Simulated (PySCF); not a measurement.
# PmCl6 (-3): ligand-field states

Wanted: ligand-field states for PmCl6 (-3).

Programs: PySCF 2.14.0, with routines of our own; each step states its level. All values are computed. Atoms count from 0.

## 1. The starting structure

7 atoms, charge -3, states of the metal's open shell are computed; geometry from: model geometry, bond lengths from ionic radii.

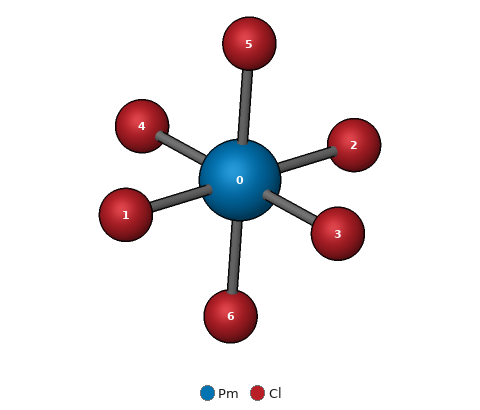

The starting geometry (promethium blue, chlorine red); sticks join atoms by distance alone.

## 2. Ligand-field states: state-averaged CASSCF in water

Job settings and geometry (Å):

```
{"job": {"kind": "lf", "basis": {"metal": "x2c-TZVPall", "ligand": "x2c-SVPall"}, "nevpt": false, "solvent": "water"}, "charge": -3, "metal": "Pm", "open_shell": "f4"}
Pm     0.000000     0.000000     0.000000
Cl     0.000000     0.000000     2.680000
Cl     0.000000     0.000000    -2.680000
Cl     2.680000     0.000000     0.000000
Cl    -2.680000     0.000000     0.000000
Cl     0.000000     2.680000     0.000000
Cl    -0.000000    -2.680000     0.000000
```

Method: state-averaged CASSCF of the metal f shell, state-interaction spin-orbit coupling.

Launch:

```sh
$ OMP_NUM_THREADS=1 python lf_run.py task.json out
```

The driver reads the jobs from task.json and runs them one after another.

Output:

```text
basis functions 212, electrons 166, active (4e, 7o)
stage 1: DIIS on the effective Fock matrix, level shift 0.30
cycle   1  E = -12773.0839322365  dE = -1.277e+04  max|g| = 3.202e+00
cycle   2  E = -12778.8668858127  dE = -5.783e+00  max|g| = 2.627e+00
cycle   3  E = -12780.3687298828  dE = -1.502e+00  max|g| = 1.682e+00
cycle   4  E = -12781.7972867736  dE = -1.429e+00  max|g| = 1.552e-01
cycle   5  E = -12781.7146685533  dE =  8.262e-02  max|g| = 3.067e-01
cycle   6  E = -12781.4817577300  dE =  2.329e-01  max|g| = 5.663e-01
cycle   7  E = -12779.4453248211  dE =  2.036e+00  max|g| = 2.065e+00
cycle   8  E = -12776.4758815275  dE =  2.969e+00  max|g| = 2.819e+00
cycle   9  E = -12774.6780235839  dE =  1.798e+00  max|g| = 2.148e+00
cycle  10  E = -12772.6947152306  dE =  1.983e+00  max|g| = 3.399e+00
cycle  11  E = -12770.1401132478  dE =  2.555e+00  max|g| = 5.587e+00
cycle  12  E = -12767.8872246941  dE =  2.253e+00  max|g| = 6.401e+00
cycle  13  E = -12766.3706329999  dE =  1.517e+00  max|g| = 6.562e+00
cycle  14  E = -12765.8025229455  dE =  5.681e-01  max|g| = 6.599e+00
cycle  15  E = -12766.2021116536  dE = -3.996e-01  max|g| = 6.358e+00
stage 2: quasi-Newton rotations from the point of smallest gradient
cycle  17  E = -12781.9009191132  dE = -1.036e-01  max|g| = 1.048e-01
cycle  18  E = -12781.9067025892  dE = -5.783e-03  max|g| = 6.000e-02
cycle  19  E = -12781.9096153554  dE = -2.913e-03  max|g| = 5.076e-03
cycle  20  E = -12781.9096754110  dE = -6.006e-05  max|g| = 1.419e-03
cycle  21  E = -12781.9096798172  dE = -4.406e-06  max|g| = 5.075e-04
cycle  22  E = -12781.9096799924  dE = -1.751e-07  max|g| = 3.500e-05
cycle  23  E = -12781.9096799960  dE = -3.611e-09  max|g| = 1.428e-05
cycle  24  E = -12781.9096799962  dE = -1.855e-10  max|g| = 1.363e-06
converged average energy = -12781.9096799962

 mult deg   label        CASSCF/cm-1   NEVPT2/cm-1
   5   3   5T2g                0.0
   5   1   5A1g               18.9
   5   3   5T1g               54.4
   5   2   5Eg               279.7
   5   3   5T2g              362.5
   5   1   5A2g              466.9
   5   1   5A2g            14680.5
   5   3   5T2g            14828.8
   5   1   5A1g            14907.0
   5   3   5T1g            15123.4
   3   3   3T1g            17685.7
   3   3   3T2g            17702.5
   3   1   3A2g            17735.1
   3   3   3T2g            17778.2
   3   2   3Eg             17788.0
   3   3   3T1g            17793.2
   3   3   3T1g            22413.7
   3   2   3Eg             22449.8
   3   3   3T2g            22789.9
   3   3   3T1g            22859.6
   5   1   5A1g            22949.8
   5   3   5T1g            23214.8
   5   2   5Eg             23415.4
   5   3   5T2g            23636.0
   3   3   3T2g            24245.7
   3   1   3A1g            24371.7
   3   3   3T1g            24406.9
   3   2   3Eg             24434.9
   3   1   3A1g            24765.4
   3   3   3T1g            24771.2
   3   2   3Eg             24778.9
   3   3   3T2g            24925.0
   3   3   3T1g            25053.3
   3   2   3Eg             25143.2
   3   3   3T2g            25169.1
   3   3   3T2g            26805.6
   3   2   3Eg             26910.1
   3   3   3T1g            27706.9
   1   2   1Eg             28383.8
   1   3   1T1g            28389.0
   1   3   1T2g            28436.8
   1   1   1A1g            28540.6
   1   3   1T1g            28546.8
   1   2   1Eg             28548.5
   1   3   1T2g            28609.2
   3   3   3T1g            29696.4
   3   1   3A1g            29696.4
   3   3   3T2g            29706.8
   3   1   3A2g            29738.2
   3   3   3T2g            29877.0
   3   3   3T1g            29912.2
   3   5   3M              29938.0
   3   1   3A2g            30603.0
   3   3   3T2g            30741.8
   3   3   3T1g            31107.9
   1   2   1Eg             31684.9
   1   3   1T2g            31694.8
   3   1   3A1g            32207.9
   3   3   3T1g            32252.0
   3   3   3T2g            32291.1

spin-orbit levels / cm-1
      0.00  x3  5T1g 0.43 5T2g 0.37 5A1g 0.16
    185.03  x1  5Eg 0.39 5T2g 0.33 5T2g 0.26
    196.26  x3  5T2g 0.28 5T2g 0.27 5Eg 0.21
    210.73  x2  5T2g 0.30 5T1g 0.27 5A1g 0.13
   1606.13  x3  5T2g 0.35 5T1g 0.30 5T2g 0.20
   1629.67  x2  5A1g 0.27 5T1g 0.23 5T2g 0.18
   1652.13  x3  5T1g 0.25 5Eg 0.24 5T2g 0.21
   1713.47  x3  5T2g 0.29 5T2g 0.26 5Eg 0.17
   3269.96  x1  5T2g 0.63 5T2g 0.26 5Eg 0.10
   3288.81  x3  5T1g 0.53 5T2g 0.18 5A2g 0.16
   3308.29  x3  5A1g 0.29 5T2g 0.28 5T2g 0.19
   3332.20  x1  5Eg 0.51 5T1g 0.49
   3376.14  x3  5T2g 0.50 5T1g 0.26 5T2g 0.18
   3380.86  x2  5T2g 0.36 5Eg 0.32 5A2g 0.25
   5051.65  x3  5T1g 0.40 5T2g 0.35 5T2g 0.15
   5084.35  x2  5A1g 0.30 5T2g 0.27 5A2g 0.21
   5094.05  x3  5T2g 0.36 5T1g 0.27 5T2g 0.18
   5106.84  x1  5T1g 0.50 5Eg 0.48
   5195.73  x3  5T2g 0.26 5T2g 0.25 5A2g 0.21
   5203.31  x3  5T2g 0.39 5Eg 0.34 5T2g 0.16
   6882.94  x3  5T2g 0.43 5T1g 0.28 5A1g 0.14
   6887.99  x2  5T1g 0.39 5T2g 0.25 5A1g 0.22
   6926.16  x3  5T1g 0.36 5T2g 0.27 5T2g 0.18
   6977.64  x3  5T1g 0.30 5T2g 0.27 5T2g 0.22
   7133.73  x1  5Eg 0.48 5T2g 0.46
```

Run time: 48 s. Hardware: 1 thread of Intel Xeon Platinum 8488C, shared host; peak memory 0.67 GiB.

In short:

```csv
quantity,value
spin-orbit constant ζ,1056 cm⁻¹
```

Powder susceptibility:

| T (K) | χT (cm³ K/mol) | μ(eff) |
| --- | --- | --- |
| 2 | 0.556 | 2.11 |
| 5 | 0.562 | 2.12 |
| 10 | 0.573 | 2.14 |
| 20 | 0.595 | 2.18 |
| 30 | 0.616 | 2.22 |
| 50 | 0.660 | 2.30 |
| 75 | 0.715 | 2.39 |
| 100 | 0.764 | 2.47 |
| 150 | 0.837 | 2.59 |
| 200 | 0.885 | 2.66 |
| 250 | 0.920 | 2.71 |
| 300 | 0.949 | 2.75 |

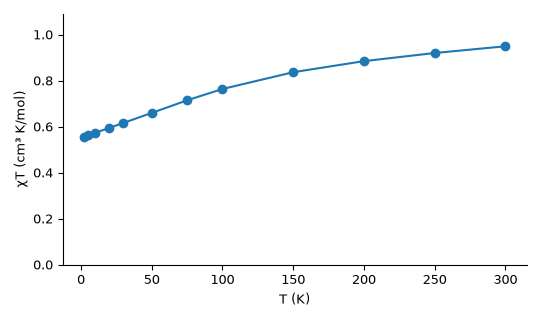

χT against temperature.

## 3. Ligand-field states: state-averaged CASSCF (axial bond length × 0.9) in water

Job settings and geometry (Å):

```
{"job": {"kind": "lf", "basis": {"metal": "x2c-TZVPall", "ligand": "x2c-SVPall"}, "nevpt": false, "solvent": "water", "reuse": true}, "charge": -3, "metal": "Pm", "open_shell": "f4"}
Pm     0.000000     0.000000     0.000000
Cl     0.000000     0.000000     2.412000
Cl     0.000000     0.000000    -2.412000
Cl     2.680000     0.000000     0.000000
Cl    -2.680000     0.000000     0.000000
Cl     0.000000     2.680000     0.000000
Cl    -0.000000    -2.680000     0.000000
```

Level: state-averaged CASSCF of the metal f shell, state-interaction spin-orbit coupling.

Output:

```text
basis functions 212, electrons 166, active (4e, 7o)
start from the orbitals of the previous structure
stage 1: DIIS on the effective Fock matrix, level shift 0.30
cycle   1  E = -12779.3022290447  dE = -1.278e+04  max|g| = 1.335e+01
cycle   2  E = -12775.7614107477  dE =  3.541e+00  max|g| = 3.668e+00
cycle   3  E = -12771.8933525492  dE =  3.868e+00  max|g| = 3.913e+00
cycle   4  E = -12780.9665022216  dE = -9.073e+00  max|g| = 7.784e-01
cycle   5  E = -12781.7092295202  dE = -7.427e-01  max|g| = 1.924e-01
cycle   6  E = -12781.2225419699  dE =  4.867e-01  max|g| = 9.241e-01
cycle   7  E = -12780.8370099856  dE =  3.855e-01  max|g| = 1.276e+00
cycle   8  E = -12780.3786678626  dE =  4.583e-01  max|g| = 1.640e+00
cycle   9  E = -12781.2987988306  dE = -9.201e-01  max|g| = 7.318e-01
cycle  10  E = -12781.8249266390  dE = -5.261e-01  max|g| = 1.316e-01
cycle  11  E = -12781.7562460188  dE =  6.868e-02  max|g| = 2.939e-01
cycle  12  E = -12781.5597363136  dE =  1.965e-01  max|g| = 5.406e-01
cycle  13  E = -12780.6467458080  dE =  9.130e-01  max|g| = 1.436e+00
cycle  14  E = -12780.6710513341  dE = -2.431e-02  max|g| = 1.373e+00
cycle  15  E = -12781.0020208329  dE = -3.310e-01  max|g| = 1.103e+00
stage 2: quasi-Newton rotations from the point of smallest gradient
cycle  17  E = -12781.8504107376  dE = -2.548e-02  max|g| = 1.357e-01
cycle  18  E = -12781.8589986477  dE = -8.588e-03  max|g| = 1.820e-02
cycle  19  E = -12781.8591831115  dE = -1.845e-04  max|g| = 2.973e-03
cycle  20  E = -12781.8591987927  dE = -1.568e-05  max|g| = 7.159e-04
cycle  21  E = -12781.8591998379  dE = -1.045e-06  max|g| = 1.451e-04
cycle  22  E = -12781.8591998906  dE = -5.267e-08  max|g| = 2.807e-05
cycle  23  E = -12781.8591998918  dE = -1.206e-09  max|g| = 8.527e-06
converged average energy = -12781.8591998918

 mult deg   label        CASSCF/cm-1   NEVPT2/cm-1
   5   2   5Eg                 0.0
   5   1   5A1g              128.9
   5   1   5A2g              170.2
   5   1   5B2g              203.8
   5   2   5Eg               216.6
   5   1   5A1g              352.7
   5   2   5Eg               526.2
   5   1   5B1g              546.8
   5   1   5B2g              701.2
   5   1   5B1g              742.5
   5   1   5B1g            14694.9
   5   1   5B2g            14826.4
   5   2   5Eg             14896.7
   5   1   5A1g            14971.0
   5   2   5Eg             15188.1
   5   1   5A2g            15408.6
   3   2   3Eg             17675.2
   3   1   3A2g            17749.0
   3   1   3B2g            17753.2
   3   1   3B1g            17760.7
   3   2   3Eg             17765.0
   3   1   3B2g            17829.1
   3   2   3Eg             17838.5
   3   1   3B1g            17860.9
   3   3   3T2g            17883.8
   3   1   3A2g            17887.0
   3   1   3A2g            22367.9
   3   2   3Eg             22389.2
   3   1   3A1g            22396.9
   3   1   3B1g            22454.9
   3   1   3B2g            22790.6
   3   2   3Eg             22813.2
   3   1   3A2g            22861.7
   5   1   5A1g            22877.9
   3   2   3Eg             23070.8
   5   1   5A2g            23135.9
   5   2   5Eg             23255.3
   5   1   5A1g            23329.2
   5   1   5B1g            23628.1
   5   2   5Eg             23722.9
   5   1   5B2g            23839.1
   3   2   3Eg             24157.4
   3   1   3B2g            24221.9
   3   1   3A1g            24261.7
   3   1   3A2g            24280.8
   3   1   3A1g            24322.7
   3   2   3Eg             24340.0
   3   1   3B1g            24401.9
   3   1   3A1g            24804.8
   3   1   3A2g            24809.2
   3   1   3A1g            24827.9
   3   2   3Eg             24847.7
   3   1   3B1g            24889.2
   3   2   3Eg             24895.6
   3   1   3B2g            25016.9
   3   2   3Eg             25139.1
   3   1   3B1g            25201.7
   3   1   3B2g            25230.1
   3   1   3A2g            25233.2
   3   1   3A1g            25304.0

spin-orbit levels / cm-1
      0.00  x2  5Eg 0.46 5A1g 0.15 5A2g 0.15
     95.16  x1  5Eg 0.38 5B2g 0.22 5A1g 0.17
    232.77  x1  5Eg 0.26 5A1g 0.26 5Eg 0.19
    259.64  x2  5Eg 0.23 5Eg 0.22 5A1g 0.16
    303.07  x1  5Eg 0.36 5A2g 0.19 5B1g 0.13
    328.51  x1  5Eg 0.34 5B2g 0.23 5B1g 0.18
    334.04  x1  5Eg 0.30 5B2g 0.25 5B1g 0.17
   1649.72  x2  5Eg 0.26 5Eg 0.22 5Eg 0.19
   1666.03  x1  5A1g 0.28 5Eg 0.20 5A2g 0.15
   1689.51  x1  5A1g 0.26 5A2g 0.22 5Eg 0.16
   1722.58  x1  5A2g 0.21 5B2g 0.21 5Eg 0.18
   1729.25  x2  5Eg 0.26 5Eg 0.19 5Eg 0.13
   1744.34  x1  5A1g 0.23 5B1g 0.19 5B2g 0.17
   1793.29  x1  5B1g 0.28 5Eg 0.24 5B2g 0.23
   1802.90  x2  5Eg 0.32 5B2g 0.17 5B1g 0.17
   3322.33  x1  5Eg 0.35 5Eg 0.22 5B2g 0.18
   3324.28  x2  5Eg 0.26 5A2g 0.17 5Eg 0.11
   3336.40  x1  5Eg 0.32 5Eg 0.19 5Eg 0.18
   3350.15  x1  5A1g 0.32 5Eg 0.26 5A1g 0.20
   3386.64  x1  5A1g 0.36 5Eg 0.28 5A2g 0.16
   3403.40  x2  5Eg 0.32 5Eg 0.20 5A1g 0.13
   3448.28  x1  5B1g 0.29 5B2g 0.29 5A1g 0.15
   3454.85  x2  5Eg 0.32 5A2g 0.14 5Eg 0.12
   3463.87  x1  5B2g 0.44 5Eg 0.41 5A2g 0.08
   3465.19  x1  5Eg 0.42 5B1g 0.36 5B1g 0.07
   5090.44  x2  5Eg 0.33 5Eg 0.27 5Eg 0.15
   5091.79  x1  5B2g 0.34 5A2g 0.29 5Eg 0.09
   5121.76  x1  5A1g 0.29 5B2g 0.18 5B1g 0.17
   5133.04  x2  5Eg 0.32 5Eg 0.28 5A1g 0.18
   5134.76  x1  5Eg 0.38 5A1g 0.22 5A1g 0.21
```

It took 38 s on 1 thread of Intel Xeon Platinum 8488C, shared host; peak memory 0.66 GiB.

In short:

```
             quantity      value
spin-orbit constant ζ  1051 cm⁻¹
```

Powder susceptibility:

| T (K) | χT (cm³ K/mol) | μ(eff) |
| --- | --- | --- |
| 2 | 0.309 | 1.57 |
| 20 | 0.398 | 1.78 |
| 100 | 0.660 | 2.30 |
| 300 | 0.908 | 2.69 |

## 4. Ligand-field states: state-averaged CASSCF (axial bond length × 0.95) in water

The job, as its differences from that of step 3:

```diff
@@ -2,4 +2,4 @@
 Pm     0.000000     0.000000     0.000000
-Cl     0.000000     0.000000     2.412000
-Cl     0.000000     0.000000    -2.412000
+Cl     0.000000     0.000000     2.546000
+Cl     0.000000     0.000000    -2.546000
 Cl     2.680000     0.000000     0.000000
```

Level: state-averaged CASSCF of the metal f shell, state-interaction spin-orbit coupling.

Output:

```text
basis functions 212, electrons 166, active (4e, 7o)
start from the orbitals of the previous structure
stage 1: DIIS on the effective Fock matrix, level shift 0.30
cycle   1  E = -12780.9108603342  dE = -1.278e+04  max|g| = 1.278e+01
cycle   2  E = -12781.8462619505  dE = -9.354e-01  max|g| = 3.982e-01
cycle   3  E = -12781.8724799581  dE = -2.622e-02  max|g| = 1.590e-01
cycle   4  E = -12781.8119072242  dE =  6.057e-02  max|g| = 2.861e-01
cycle   5  E = -12781.7886750346  dE =  2.323e-02  max|g| = 3.694e-01
cycle   6  E = -12781.7369664847  dE =  5.171e-02  max|g| = 4.892e-01
cycle   7  E = -12781.6261095094  dE =  1.109e-01  max|g| = 6.684e-01
cycle   8  E = -12781.3565126368  dE =  2.696e-01  max|g| = 1.067e+00
cycle   9  E = -12780.6756949480  dE =  6.808e-01  max|g| = 1.724e+00
cycle  10  E = -12778.5568643683  dE =  2.119e+00  max|g| = 2.971e+00
cycle  11  E = -12773.7213517653  dE =  4.836e+00  max|g| = 4.389e+00
cycle  12  E = -12766.4668250817  dE =  7.255e+00  max|g| = 6.712e+00
cycle  13  E = -12759.4097087260  dE =  7.057e+00  max|g| = 7.233e+00
cycle  14  E = -12757.4686639142  dE =  1.941e+00  max|g| = 5.923e+00
cycle  15  E = -12755.5095867713  dE =  1.959e+00  max|g| = 5.156e+00
stage 2: quasi-Newton rotations from the point of smallest gradient
cycle  17  E = -12781.8908741456  dE = -1.839e-02  max|g| = 4.984e-02
cycle  18  E = -12781.8930267953  dE = -2.153e-03  max|g| = 3.419e-02
cycle  19  E = -12781.8935760788  dE = -5.493e-04  max|g| = 2.572e-03
cycle  20  E = -12781.8935892281  dE = -1.315e-05  max|g| = 9.670e-04
cycle  21  E = -12781.8935903263  dE = -1.098e-06  max|g| = 1.930e-04
cycle  22  E = -12781.8935903874  dE = -6.112e-08  max|g| = 4.464e-05
cycle  23  E = -12781.8935903914  dE = -4.065e-09  max|g| = 1.155e-05
cycle  24  E = -12781.8935903916  dE = -1.492e-10  max|g| = 2.051e-06
converged average energy = -12781.8935903916

 mult deg   label        CASSCF/cm-1   NEVPT2/cm-1
   5   2   5Eg                 0.0
   5   1   5A1g               55.9
   5   1   5B2g               72.3
   5   1   5A2g               94.2
   5   2   5Eg               107.2
   5   1   5A1g              293.7
   5   1   5B1g              389.8
   5   2   5Eg               412.2
   5   1   5B2g              500.9
   5   1   5B1g              565.5
   5   1   5B1g            14679.9
   5   1   5B2g            14821.2
   5   2   5Eg             14849.4
   5   1   5A1g            14926.6
   5   2   5Eg             15137.9
   5   1   5A2g            15240.5
   3   2   3Eg             17675.3
   3   1   3A2g            17707.0
   3   2   3Eg             17720.1
   3   1   3B2g            17723.9
   3   1   3B1g            17743.4
   3   1   3B2g            17784.7
   3   2   3Eg             17802.8
   3   1   3B1g            17806.6
   3   2   3Eg             17816.4
   3   1   3A1g            17819.7
   3   1   3A2g            17824.9
   3   1   3A2g            22393.5
   3   2   3Eg             22395.7
   3   1   3A1g            22427.5
   3   1   3B1g            22440.6
   3   1   3B2g            22777.6
   3   2   3Eg             22796.7
   3   1   3A2g            22844.8
   5   1   5A1g            22914.4
   3   2   3Eg             22943.5
   5   1   5A2g            23177.0
   5   2   5Eg             23224.8
   5   1   5A1g            23372.3
   5   1   5B1g            23495.2
   5   2   5Eg             23661.9
   5   1   5B2g            23709.5
   3   2   3Eg             24205.8
   3   1   3B2g            24229.6
   3   1   3A1g            24328.0
   3   1   3A2g            24361.8
   3   2   3Eg             24374.9
   3   1   3A1g            24389.9
   3   1   3B1g            24416.9
   3   1   3A2g            24767.0
   3   1   3A1g            24770.8
   3   1   3A1g            24784.9
   3   2   3Eg             24798.3
   3   1   3B1g            24821.1
   3   2   3Eg             24909.0
   3   1   3B2g            24960.2
   3   2   3Eg             25073.7
   3   1   3A2g            25121.9
   3   1   3B1g            25155.3
   3   1   3B2g            25184.4

spin-orbit levels / cm-1
      0.00  x2  5Eg 0.39 5Eg 0.20 5A1g 0.16
     33.72  x1  5Eg 0.39 5B2g 0.22 5A1g 0.17
    199.06  x1  5A1g 0.26 5Eg 0.23 5Eg 0.16
    213.33  x2  5Eg 0.26 5Eg 0.16 5A1g 0.16
    242.72  x1  5Eg 0.33 5A2g 0.18 5A1g 0.12
    257.28  x1  5Eg 0.31 5B2g 0.25 5B1g 0.14
    263.57  x1  5B2g 0.27 5Eg 0.21 5B1g 0.14
   1618.46  x2  5Eg 0.24 5Eg 0.23 5Eg 0.21
   1637.11  x1  5A1g 0.28 5Eg 0.16 5A2g 0.15
   1650.70  x1  5A2g 0.23 5B2g 0.20 5Eg 0.17
   1660.88  x1  5A1g 0.25 5A2g 0.22 5Eg 0.19
   1674.44  x1  5A1g 0.25 5B1g 0.15 5B2g 0.14
   1680.78  x2  5Eg 0.26 5Eg 0.17 5Eg 0.14
   1738.46  x1  5Eg 0.27 5B2g 0.24 5B1g 0.24
   1750.37  x2  5Eg 0.30 5B2g 0.18 5B1g 0.16
   3287.61  x1  5Eg 0.37 5B2g 0.21 5Eg 0.19
   3300.52  x2  5Eg 0.28 5A2g 0.19 5Eg 0.12
   3304.77  x1  5Eg 0.31 5Eg 0.25 5B1g 0.14
   3319.33  x1  5A1g 0.31 5Eg 0.26 5A1g 0.20
   3343.59  x2  5A1g 0.20 5Eg 0.16 5B2g 0.15
   3350.49  x1  5A1g 0.34 5Eg 0.31 5B1g 0.17
   3399.30  x2  5Eg 0.42 5Eg 0.19 5A2g 0.11
   3400.03  x1  5B2g 0.25 5B1g 0.24 5B1g 0.17
   3416.73  x1  5B2g 0.48 5Eg 0.34 5A2g 0.08
   3418.50  x1  5Eg 0.39 5B1g 0.32 5B1g 0.14
   5062.76  x1  5B2g 0.34 5A2g 0.28 5Eg 0.09
   5064.75  x2  5Eg 0.33 5Eg 0.32 5Eg 0.11
   5094.78  x1  5A1g 0.29 5B2g 0.18 5B1g 0.16
   5101.38  x1  5Eg 0.30 5A1g 0.25 5A1g 0.19
   5103.58  x2  5Eg 0.35 5Eg 0.25 5A1g 0.17
```

It took 39 s on 1 thread of Intel Xeon Platinum 8488C, shared host; peak memory 0.66 GiB.

From this job:

```
             quantity      value
spin-orbit constant ζ  1054 cm⁻¹
```

Powder susceptibility:

| T (K) | χT (cm³ K/mol) | μ(eff) |
| --- | --- | --- |
| 2 | 0.314 | 1.58 |
| 20 | 0.503 | 2.00 |
| 100 | 0.733 | 2.42 |
| 300 | 0.936 | 2.74 |

(Part 1 of 2 ends here.)
